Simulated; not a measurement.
```sh
dft run in.yaml --threads 2 --pin off --events-out ev --progress --plain --max-ram 4352MiB
```

```yaml
crystal:
  periodic: [false, false, false]
  atoms:
    - {symbol: C, position_ang: [0.176644, 0.713687, 0.167893]}
    - {symbol: B, position_ang: [0.769070, -0.568906, 0.868875]}
    - {symbol: F, position_ang: [2.021721, -0.879513, 0.488897]}
    - {symbol: Na, position_ang: [-0.312408, -2.032718, 2.635312]}
    - {symbol: H, position_ang: [-0.876671, 0.586537, -0.094798]}
    - {symbol: H, position_ang: [0.202220, 1.525899, 0.907925]}
    - {symbol: H, position_ang: [0.742627, 1.037888, -0.714065]}
basis:
  gaussian: {orbitals: def2-TZVPP}
correlation: {method: ccsd_t}
```

Work out the structure from the coordinates.

Formula CH₃BFNa. This geometry has C1 symmetry. Coordination: 1 C tetrahedral; 1 B trigonal planar.

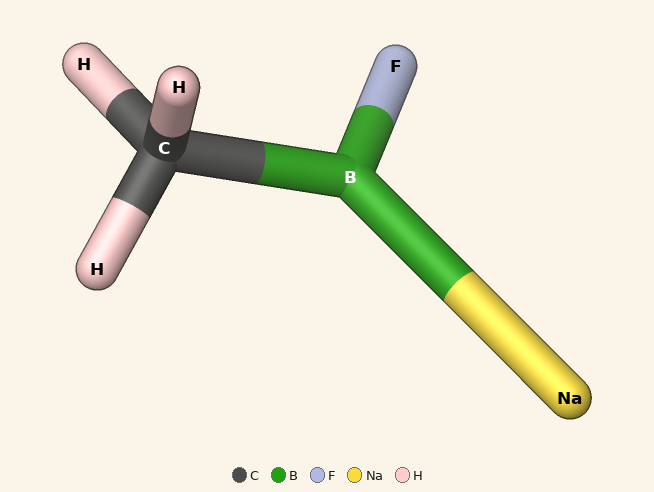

Cost: the CCSD(T)/def2-TZVPP run behind this (7 atoms in its input) took 41 s of wall time on 2 threads of Arm Neoverse V2. The host was shared with other jobs. The program was a development build.
